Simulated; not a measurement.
# Run report: CH₆FNSn (charge −1), geometry relaxation (part 1 of 2)

CH₆FNSn, charge −1, multiplicity 2, computed with PBE0/def2-SVP, UKS, core potentials def2-SVP.

The geometry comes from this level: PBE0-D4/def2-TZVP. Figures and captions count atoms from 1; the log counts them from 0 in places.

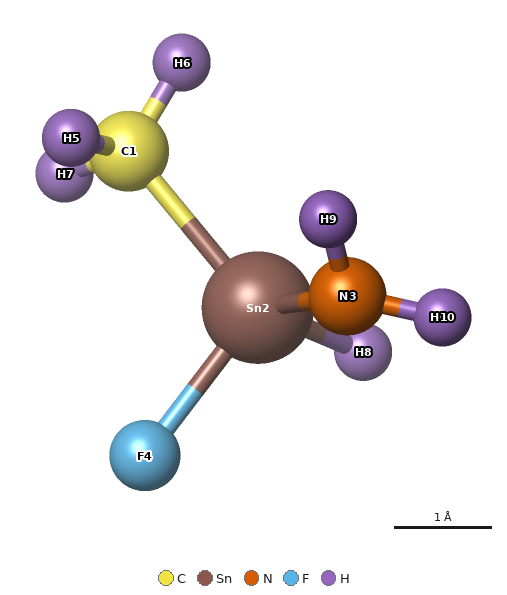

Figure 1. The starting structure (ball-and-stick view, seen at an oblique angle; atoms are numbered from 1 in the order of the input). Sticks mark near contacts.

### The input
```yaml
crystal:
  periodic: [false, false, false]
  atoms:
    - {symbol: C, position_ang: [-1.023300, 1.186900, 0.305600]}
    - {symbol: Sn, position_ang: [-0.012600, -0.424100, -0.632800]}
    - {symbol: "N", position_ang: [1.522200, -1.085200, 0.465800]}
    - {symbol: F, position_ang: [-1.308600, -1.855400, -0.593400]}
    - {symbol: H, position_ang: [-1.191500, 0.935400, 1.352900]}
    - {symbol: H, position_ang: [-0.432400, 2.100700, 0.242800]}
    - {symbol: H, position_ang: [-1.985300, 1.342500, -0.181300]}
    - {symbol: H, position_ang: [0.413300, -0.329300, -2.280300]}
    - {symbol: H, position_ang: [1.719700, -0.610700, 1.333200]}
    - {symbol: H, position_ang: [2.381600, -1.312000, -0.009700]}
basis:
  gaussian:
    orbitals: def2-SVP
total_charge: -1
magnetization:
  spin_polarized: true
  initial_magnetization: 1
hamiltonian:
  xc: pbe0
relax: {}
```

Run on 1 thread of Arm Neoverse V1, 24 GiB of memory available, shared host.

Launch command:
```bash
dft run input.yaml --threads 1 --pin off --max-ram 3480MiB --events-out events.jsonl --progress --plain --runs-dir runs
```

### Log
```
The last accepted step is kept in runs//last_step.txt (removed where the run ends without a failure and the disk answers)
Functional definition: PBE0
  name "PBE0"
  parameter a = 0.25
  parameter kappa = 0.804
  parameter beta = 0.06672455060314922
  exchange = (1 - a)*pbe_x(kappa = kappa, mu = beta*pi^2/3) + a*exact_x
  correlation = pbe_c(beta = beta)
1162 factors; integrals over basis functions are off by at most 3.4e-4 eV
mean field evaluation 1: about -11156.2097 eV, gradient 3.5e1 eV
mean field evaluation 2: about -11148.7775 eV, gradient 5.1e1 eV
mean field evaluation 4: about -11161.7975 eV, gradient 2.6e0 eV
mean field evaluation 8: about -11161.8795 eV, gradient 1.6e-1 eV
mean field evaluation 16: about -11161.8824 eV, gradient 4.4e-3 eV
mean field evaluation 32: about -11161.5356 eV, gradient 4.8e0 eV
mean field -11161.88244277 eV, -410.1916139762 hartree, gradient 2.1e-5 eV, S^2 0.753154; 5 other end points of the search recorded, 0 dependent functions left out
the calculation of the forces begins
reference -11161.88247894 eV, -410.1916153055 hartree; 26, 25 occupied and 72, 73 virtual orbitals, 1162 factors
relax step   1: F+E_penalty+E_count = -11161.88244277 eV  Δ(F+E_penalty+E_count) = +0.000e0 eV  max|allowed force component| = 1.730e0 eV/Å  Δτ_max = 0.0000 Å  (89 SCF iters, accepted)
these checks for a lower state are left out or cut short: starts, cluster_reference, orbital_swaps, neighbouring_geometries, increment
1162 factors; integrals over basis functions are off by at most 4.6e-4 eV
mean field -11162.77038231 eV, -410.2242451522 hartree, gradient 2.3e-5 eV, S^2 0.755798; 0 other end points of the search recorded, 0 dependent functions left out
[... from here on the field's lines of each further geometry are left out, up to the last ...]
relax step   2: F+E_penalty+E_count = -11162.77038231 eV  Δ(F+E_penalty+E_count) = -8.879e-1 eV  max|allowed force component| = 1.447e0 eV/Å  Δτ_max = 0.1929 Å  (40 SCF iters, accepted)
relax step   3: F+E_penalty+E_count = -11163.18347330 eV  Δ(F+E_penalty+E_count) = -4.131e-1 eV  max|allowed force component| = 1.306e0 eV/Å  Δτ_max = 0.1938 Å  (36 SCF iters, accepted)
relax step   4: F+E_penalty+E_count = -11163.31198784 eV  Δ(F+E_penalty+E_count) = -1.285e-1 eV  max|allowed force component| = 7.086e-1 eV/Å  Δτ_max = 0.1932 Å  (34 SCF iters, accepted)
relax step   5: F+E_penalty+E_count = -11163.37503176 eV  Δ(F+E_penalty+E_count) = -6.304e-2 eV  max|allowed force component| = 7.541e-1 eV/Å  Δτ_max = 0.0909 Å  (35 SCF iters, accepted)
relax step   6: F+E_penalty+E_count = -11163.41414584 eV  Δ(F+E_penalty+E_count) = -3.911e-2 eV  max|allowed force component| = 5.671e-1 eV/Å  Δτ_max = 0.1165 Å  (35 SCF iters, accepted)
relax step   7: F+E_penalty+E_count = -11163.43379470 eV  Δ(F+E_penalty+E_count) = -1.965e-2 eV  max|allowed force component| = 2.747e-1 eV/Å  Δτ_max = 0.1872 Å  (34 SCF iters, accepted)
relax step   8: F+E_penalty+E_count = -11163.45317350 eV  Δ(F+E_penalty+E_count) = -1.938e-2 eV  max|allowed force component| = 6.161e-1 eV/Å  Δτ_max = 0.1755 Å  (35 SCF iters, accepted)
relax step   9: F+E_penalty+E_count = -11163.48364052 eV  Δ(F+E_penalty+E_count) = -3.047e-2 eV  max|allowed force component| = 5.862e-1 eV/Å  Δτ_max = 0.1957 Å  (34 SCF iters, accepted)
relax step  10: F+E_penalty+E_count = -11163.50152424 eV  Δ(F+E_penalty+E_count) = -1.788e-2 eV  max|allowed force component| = 1.131e0 eV/Å  Δτ_max = 0.1584 Å  (34 SCF iters, accepted)
relax step  11: F+E_penalty+E_count = -11163.56677735 eV  Δ(F+E_penalty+E_count) = -6.525e-2 eV  max|allowed force component| = 5.086e-1 eV/Å  Δτ_max = 0.1990 Å  (34 SCF iters, accepted)
relax step  12: F+E_penalty+E_count = -11163.59681263 eV  Δ(F+E_penalty+E_count) = -3.004e-2 eV  max|allowed force component| = 2.984e-1 eV/Å  Δτ_max = 0.1566 Å  (33 SCF iters, accepted)
relax step  13: F+E_penalty+E_count = -11163.60819734 eV  Δ(F+E_penalty+E_count) = -1.138e-2 eV  max|allowed force component| = 2.667e-1 eV/Å  Δτ_max = 0.0889 Å  (34 SCF iters, accepted)
relax step  14: F+E_penalty+E_count = -11163.61046198 eV  Δ(F+E_penalty+E_count) = -2.265e-3 eV  max|allowed force component| = 5.795e-1 eV/Å  Δτ_max = 0.1260 Å  (34 SCF iters, accepted)
relax step  15: F+E_penalty+E_count = -11163.62716379 eV  Δ(F+E_penalty+E_count) = -1.670e-2 eV  max|allowed force component| = 3.265e-1 eV/Å  Δτ_max = 0.2000 Å  (33 SCF iters, accepted)
relax step  16: F+E_penalty+E_count = -11163.64106083 eV  Δ(F+E_penalty+E_count) = -1.390e-2 eV  max|allowed force component| = 2.084e-1 eV/Å  Δτ_max = 0.1002 Å  (33 SCF iters, accepted)
relax step  17: F+E_penalty+E_count = -11163.65290399 eV  Δ(F+E_penalty+E_count) = -1.184e-2 eV  max|allowed force component| = 2.090e-1 eV/Å  Δτ_max = 0.1300 Å  (33 SCF iters, accepted)
relax step  18: F+E_penalty+E_count = -11163.63785640 eV  Δ(F+E_penalty+E_count) = +1.505e-2 eV  max|allowed force component| = 1.247e0 eV/Å  Δτ_max = 0.1931 Å  (34 SCF iters, rejected (line search))
relax step  19: F+E_penalty+E_count = -11163.66977688 eV  Δ(F+E_penalty+E_count) = -1.687e-2 eV  max|allowed force component| = 1.666e-1 eV/Å  Δτ_max = 0.0965 Å  (34 SCF iters, accepted)
relax step  20: F+E_penalty+E_count = -11163.67821990 eV  Δ(F+E_penalty+E_count) = -8.443e-3 eV  max|allowed force component| = 3.991e-1 eV/Å  Δτ_max = 0.0972 Å  (36 SCF iters, accepted)
relax step  21: F+E_penalty+E_count = -11163.67164760 eV  Δ(F+E_penalty+E_count) = +6.572e-3 eV  max|allowed force component| = 8.985e-1 eV/Å  Δτ_max = 0.1451 Å  (33 SCF iters, rejected (line search))
relax step  22: F+E_penalty+E_count = -11163.68814188 eV  Δ(F+E_penalty+E_count) = -9.922e-3 eV  max|allowed force component| = 2.201e-1 eV/Å  Δτ_max = 0.0726 Å  (34 SCF iters, accepted)
relax step  23: F+E_penalty+E_count = -11163.69646655 eV  Δ(F+E_penalty+E_count) = -8.325e-3 eV  max|allowed force component| = 1.071e-1 eV/Å  Δτ_max = 0.0750 Å  (36 SCF iters, accepted)
relax step  24: F+E_penalty+E_count = -11163.70106444 eV  Δ(F+E_penalty+E_count) = -4.598e-3 eV  max|allowed force component| = 1.297e-1 eV/Å  Δτ_max = 0.1125 Å  (33 SCF iters, accepted)
relax step  25: F+E_penalty+E_count = -11163.69533634 eV  Δ(F+E_penalty+E_count) = +5.728e-3 eV  max|allowed force component| = 5.043e-1 eV/Å  Δτ_max = 0.1334 Å  (34 SCF iters, rejected (line search))
relax step  26: F+E_penalty+E_count = -11163.69178845 eV  Δ(F+E_penalty+E_count) = +9.276e-3 eV  max|allowed force component| = 2.880e-1 eV/Å  Δτ_max = 0.0667 Å  (35 SCF iters, rejected (line search))
relax step  27: F+E_penalty+E_count = -11163.70380658 eV  Δ(F+E_penalty+E_count) = -2.742e-3 eV  max|allowed force component| = 3.336e-2 eV/Å  Δτ_max = 0.0323 Å  (35 SCF iters, accepted)
relax step  28: F+E_penalty+E_count = -11163.70417553 eV  Δ(F+E_penalty+E_count) = -3.690e-4 eV  max|allowed force component| = 3.822e-2 eV/Å  Δτ_max = 0.0286 Å  (35 SCF iters, accepted)
relax step  29: F+E_penalty+E_count = -11163.69203044 eV  Δ(F+E_penalty+E_count) = +1.215e-2 eV  max|allowed force component| = 4.271e-1 eV/Å  Δτ_max = 0.0351 Å  (35 SCF iters, rejected (line search))
relax step  30: F+E_penalty+E_count = -11163.70438215 eV  Δ(F+E_penalty+E_count) = -2.066e-4 eV  max|allowed force component| = 1.579e-2 eV/Å  Δτ_max = 0.0176 Å  (28 SCF iters, accepted)
relax step  31: F+E_penalty+E_count = -11163.70455578 eV  Δ(F+E_penalty+E_count) = -1.736e-4 eV  max|allowed force component| = 2.409e-2 eV/Å  Δτ_max = 0.0416 Å  (34 SCF iters, accepted)
relax step  32: F+E_penalty+E_count = -11163.70462474 eV  Δ(F+E_penalty+E_count) = -6.896e-5 eV  max|allowed force component| = 1.369e-2 eV/Å  Δτ_max = 0.0085 Å  (27 SCF iters, accepted)
the calculation of the forces begins
reference -11163.70468016 eV, -410.2585799650 hartree; 26, 25 occupied and 72, 73 virtual orbitals, 1162 factors
relax step  33: F+E_penalty+E_count = -11163.70465193 eV  Δ(F+E_penalty+E_count) = -2.719e-5 eV  max|allowed force component| = 4.611e-3 eV/Å  Δτ_max = 0.0100 Å  (28 SCF iters, accepted)
```

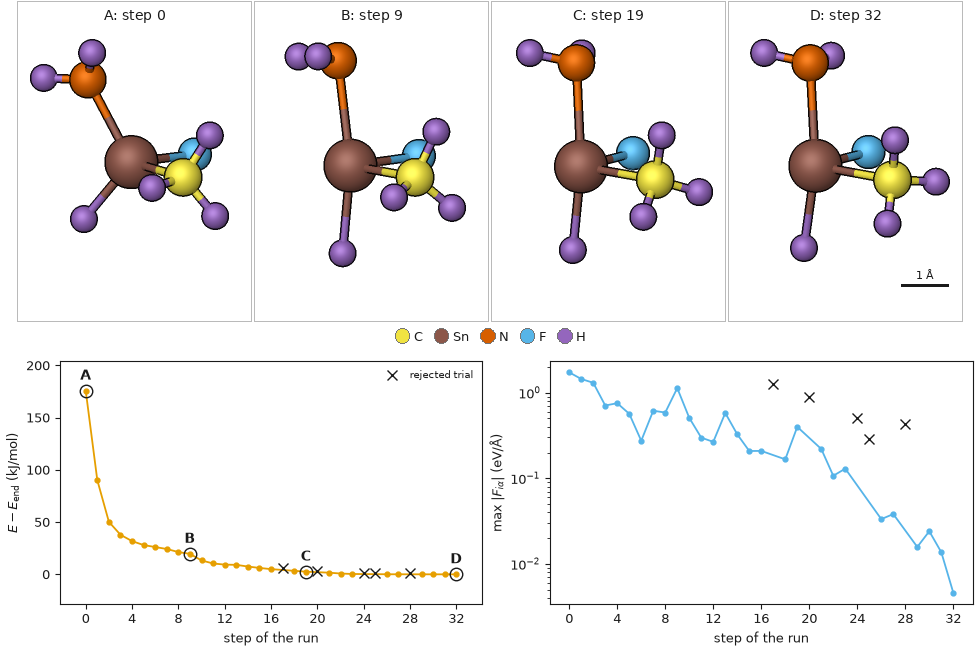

Figure 2. Frames of the relaxation (ball-and-stick view, seen at a tilt) above the curves, on which the letters mark them (the first geometry is step 0 here and step 1 in the log).

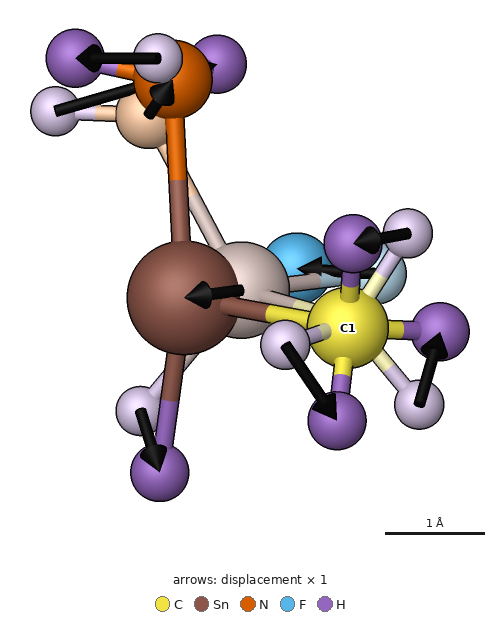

Figure 3. Start (faint) and end (solid) with the displacements as black arrows, at true length (ball-and-stick view, seen at a tilt). The two geometries are laid on each other by the best rigid fit. The largest move after the best rigid fit is that of H10, 1.72 Å. Largest moves by element: H 1.72 Å, F 0.81 Å, Sn 0.68 Å, N 0.55 Å, C 0.06 Å. Distances before and after: Sn2–N3 2.000 → 2.208 Å, Sn2–H8 1.704 → 1.873 Å, Sn2–F4 1.931 → 2.027 Å, C1–Sn2 2.121 → 2.205 Å. Among the angles that change: N3–Sn2–H8 111.0° → 159.0°, N3–Sn2–F4 105.0° → 83.2°, C1–Sn2–H8 120.3° → 99.6°. The energy falls by 175.8 kJ/mol in 32 geometry steps. Largest force component: 1.7 eV/Å at the start, 0.0046 eV/Å at the end. The line search rejected the trial steps at points 17, 20, 24, 25, 28 (counted from 0) and went back. (Atoms are counted from 1 in the order of the input.)

```
1162 factors; integrals over basis functions are off by at most 6.0e-4 eV
mean field -11163.70465193 eV, -410.2585789276 hartree, gradient 1.7e-5 eV, S^2 0.757353; 1 other end points of the search recorded, 0 dependent functions left out
the calculation of the forces begins
reference -11163.70468016 eV, -410.2585799650 hartree; 26, 25 occupied and 72, 73 virtual orbitals, 1162 factors
Total energy: -11163.70468016 eV, -410.2585799650 hartree
Atom 0 at    -1.065435     1.157679     0.291377 Å, force     0.004611     0.002198     0.000526 eV/Å
Atom 1 at     0.515684     0.034119    -0.756895 Å, force     0.000210    -0.000607    -0.001151 eV/Å
Atom 2 at     1.507784    -0.937852     0.959531 Å, force    -0.003537    -0.000022     0.000223 eV/Å
Atom 3 at    -0.469009    -1.733026    -0.880933 Å, force     0.001883     0.000488     0.001705 eV/Å
Atom 4 at    -0.744703     1.383095     1.320164 Å, force     0.000141    -0.000086     0.002700 eV/Å
Atom 5 at    -1.324085     2.093142    -0.230463 Å, force    -0.000510     0.002199    -0.002903 eV/Å
Atom 6 at    -1.957541     0.511266     0.330126 Å, force    -0.004389    -0.003669     0.000884 eV/Å
Atom 7 at     0.005448     0.354746    -2.530153 Å, force     0.000174     0.001022    -0.001340 eV/Å
Atom 8 at     2.489918    -1.033030     0.680308 Å, force    -0.000451    -0.000303    -0.001451 eV/Å
Atom 9 at     1.125037    -1.881338     0.819737 Å, force     0.001867    -0.001219     0.000806 eV/Å
Dipole moment:     0.219196     0.233992     0.025353 e Å
```

### Trajectory as extended XYZ (Å, eV, eV/Å), 33 frames, from step=1 to step=33
```
10
Properties=species:S:1:pos:R:3:forces:R:3 step=1 energy=-11161.88244
C    -1.0233    1.1869    0.3056   -1.0140   0.4833   0.0727
Sn   -0.0126   -0.4241   -0.6328    1.3770   1.5059   0.4884
N     1.5222   -1.0852    0.4658    0.4022  -1.5524   0.6188
F    -1.3086   -1.8554   -0.5934   -1.0600  -1.0872  -0.1593
H    -1.1915    0.9354    1.3529   -0.0404  -0.1146   0.6144
H    -0.4324    2.1007    0.2428    0.3926   0.3090  -0.0530
H    -1.9853    1.3425   -0.1813   -0.8694   0.3692  -0.1852
H     0.4133   -0.3293   -2.2803   -0.1599  -0.2833  -1.7295
H     1.7197   -0.6107    1.3332    0.1256   0.5317   0.6774
H     2.3816   -1.3120   -0.0097    0.8463  -0.1617  -0.3448
10
Properties=species:S:1:pos:R:3:forces:R:3 step=2 energy=-11162.77038
C    -1.1117    1.2280    0.3114   -0.5334   0.0902   0.2634
Sn    0.0883   -0.3739   -0.6071    0.8440   1.4134  -1.3557
N     1.5896   -1.2078    0.5319    0.5017  -1.4466   1.1587
F    -1.2850   -1.8200   -0.6332    0.0127  -0.0792   0.1835
H    -1.2306    0.9529    1.3733   -0.1528   0.1470   0.1126
H    -0.4512    2.1087    0.2402   -0.1469  -0.0724   0.0074
H    -2.0920    1.4292   -0.1539   -0.1493   0.0848   0.0850
H     0.3371   -0.3978   -2.4437   -0.3815  -0.3698  -0.2217
H     1.7697   -0.6293    1.3616    0.1173  -0.0128  -0.3204
H     2.4688   -1.3412    0.0224   -0.1117   0.2454   0.0873
10
Properties=species:S:1:pos:R:3:forces:R:3 step=3 energy=-11163.18347
C    -1.1718    1.2433    0.3327    0.4994   0.0824   0.1557
Sn    0.2367   -0.2561   -0.6434   -0.6365  -0.2049  -1.3060
N     1.6025   -1.3479    0.6068    0.5500   0.1368   0.6427
F    -1.1868   -1.7222   -0.6351    0.4671   0.3915   0.1833
H    -1.2642    0.9750    1.4079   -0.1457   0.1151  -0.2866
H    -0.4920    2.1188    0.2460   -0.5530   0.0396   0.1579
H    -2.1616    1.4428   -0.1317    0.3146  -0.1580   0.1363
H     0.2547   -0.4951   -2.5897   -0.0130   0.0645   0.5640
H     1.7822   -0.6393    1.3631    0.1060  -0.6866  -0.7717
H     2.4833   -1.3705    0.0462   -0.5889   0.2196   0.5243
10
Properties=species:S:1:pos:R:3:forces:R:3 step=4 energy=-11163.31199
C    -1.1343    1.2730    0.3233    0.1927   0.3654  -0.0048
Sn    0.2655   -0.2298   -0.6823   -0.2521  -0.1202  -0.7086
N     1.5848   -1.3773    0.6137    0.4925   0.2820   0.4621
F    -1.1473   -1.6934   -0.6192    0.2768   0.4090   0.1624
H    -1.2362    0.9734    1.3877   -0.1110   0.0580  -0.2240
H    -0.6058    2.2679    0.2924   -0.4878  -0.6316  -0.0241
H    -2.1408    1.3414   -0.1567    0.4422  -0.0350   0.2468
H     0.2224   -0.5051   -2.5794   -0.0216   0.0936   0.3622
H     1.8078   -0.6763    1.3628   -0.0282  -0.5812  -0.6827
H     2.4671   -1.4249    0.0605   -0.5036   0.1601   0.4106
10
Properties=species:S:1:pos:R:3:forces:R:3 step=5 energy=-11163.37503
C    -1.1153    1.2513    0.3032    0.1303   0.6638  -0.1269
Sn    0.2987   -0.2127   -0.7123   -0.1796   0.0734  -0.1428
N     1.5755   -1.3798    0.6299    0.4274   0.1616   0.2944
F    -1.1483   -1.6185   -0.5678    0.1697   0.1474   0.0399
H    -1.2308    0.9530    1.3638   -0.0208  -0.0107  -0.1547
H    -0.6508    2.2825    0.2804   -0.4479  -0.7541  -0.0056
H    -2.1238    1.2755   -0.1775    0.4561  -0.0332   0.2020
H     0.1787   -0.4427   -2.5659   -0.0428   0.0174   0.1389
H     1.8426   -0.6832    1.3601   -0.1234  -0.3779  -0.5045
H     2.4566   -1.4767    0.0890   -0.3690   0.1124   0.2594
10
Properties=species:S:1:pos:R:3:forces:R:3 step=6 energy=-11163.41415
C    -1.0769    1.2453    0.2771    0.0091   0.5587  -0.0309
Sn    0.3353   -0.1901   -0.7262   -0.0956   0.0456  -0.0771
N     1.5668   -1.3940    0.6392    0.2351   0.0735   0.1253
F    -1.1219   -1.5636   -0.5318   -0.0212  -0.0558   0.0654
H    -1.2050    0.9085    1.3221    0.0083   0.0093  -0.0669
H    -0.6946    2.3001    0.2885   -0.2071  -0.5671  -0.0174
H    -2.0734    1.2206   -0.2133    0.2796  -0.0366   0.0955
H     0.0742   -0.3988   -2.5392    0.0320   0.0665  -0.0237
H     1.8191   -0.6955    1.3594   -0.0484  -0.1398  -0.1606
H     2.4595   -1.4839    0.1271   -0.1918   0.0457   0.0904
10
Properties=species:S:1:pos:R:3:forces:R:3 step=7 energy=-11163.43380
C    -1.0483    1.2341    0.2619    0.1738  -0.2747  -0.0784
Sn    0.3468   -0.2195   -0.7405   -0.1906   0.1860   0.1921
N     1.5527   -1.3821    0.7128   -0.0465  -0.0280   0.0449
F    -1.1128   -1.5857   -0.5310    0.0296  -0.1006  -0.0254
H    -1.1732    0.8890    1.3016    0.0197   0.0639   0.0087
H    -0.6913    2.2733    0.2506   -0.0110   0.0997   0.0257
H    -2.0239    1.1524   -0.2410   -0.0064   0.0415  -0.0165
H    -0.0295   -0.2430   -2.5367   -0.0367   0.0207  -0.1433
H     1.8558   -0.6442    1.3649   -0.0003   0.0161  -0.0518
H     2.4069   -1.5257    0.1602    0.0684  -0.0245   0.0440
10
Properties=species:S:1:pos:R:3:forces:R:3 step=8 energy=-11163.45317
C    -1.0176    1.2192    0.2502    0.1249  -0.6161  -0.0080
Sn    0.3469   -0.2378   -0.7530   -0.1722  -0.0111   0.0243
N     1.5309   -1.3692    0.7745   -0.0319   0.1881   0.0973
F    -1.0849   -1.6343   -0.5507    0.0585  -0.0317  -0.1023
H    -1.1272    0.8853    1.2936    0.0183   0.1009   0.0663
H    -0.6878    2.2569    0.2112    0.0787   0.3896   0.0142
H    -1.9887    1.0930   -0.2454   -0.1005   0.0847  -0.0458
H    -0.1266   -0.0973   -2.5493   -0.0246   0.0171  -0.0122
H     1.8698   -0.5824    1.3539    0.0103  -0.1102  -0.0998
H     2.3685   -1.5845    0.2177    0.0385  -0.0112   0.0659
10
Properties=species:S:1:pos:R:3:forces:R:3 step=9 energy=-11163.48364
C    -0.9783    1.1890    0.2444    0.0470  -0.5836   0.0843
Sn    0.3392   -0.2733   -0.7814   -0.2016  -0.2005  -0.1574
N     1.4961   -1.3260    0.8549    0.4068   0.5862   0.0486
F    -1.0578   -1.7116   -0.6287    0.1178   0.0493  -0.1177
H    -1.0658    0.8858    1.2994    0.0383   0.1187   0.0631
H    -0.6600    2.2301    0.1668    0.0487   0.3228  -0.0107
H    -1.9589    1.0378   -0.2280   -0.0684   0.1311  -0.0240
H    -0.2413    0.0603   -2.5667    0.0591  -0.0071   0.1493
H     1.8968   -0.4854    1.3382   -0.1500  -0.5823  -0.3442
H     2.3130   -1.6580    0.3039   -0.2976   0.1654   0.3087
```
